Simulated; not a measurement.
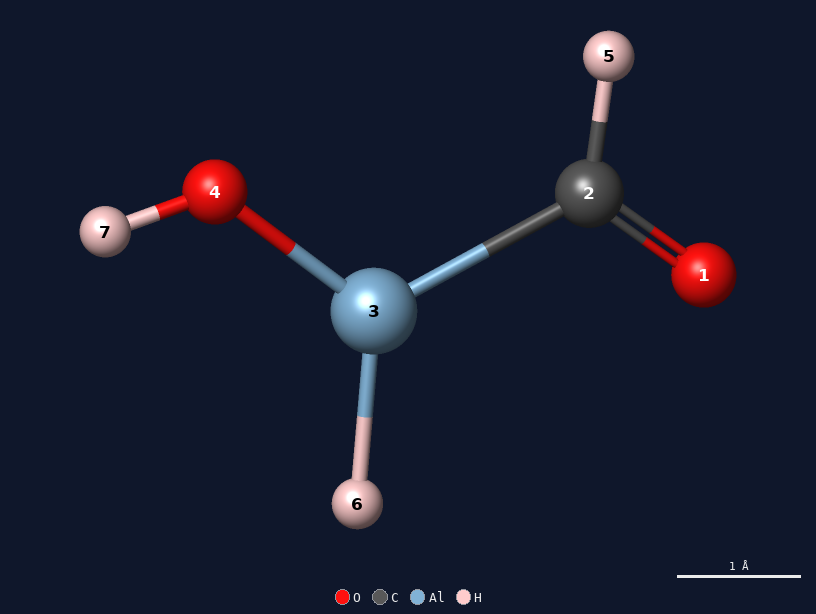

Orthographic view with a scale bar. The computed structure is the end point of a PBE-D4/def2-SVP optimisation. No frequency run is at hand to confirm it as a minimum.

Write Cartesian coordinates in Å in the frame of the picture: x to the right, y up, z towards the viewer, origin at the mean of the atomic positions.

```xyz
7
CH3AlO2
O    2.30  -0.19  -0.75
C    1.36   0.48  -0.32
Al  -0.39  -0.48   0.03
O   -1.69   0.49   0.61
H    1.52   1.59  -0.13
H   -0.53  -2.05  -0.25
H   -2.58   0.16   0.81
```

The run behind this (7 atoms in its input) needed 14 s (wall time) on 2 threads of Arm Neoverse V1. The host was shared with other jobs. The program was a development build.
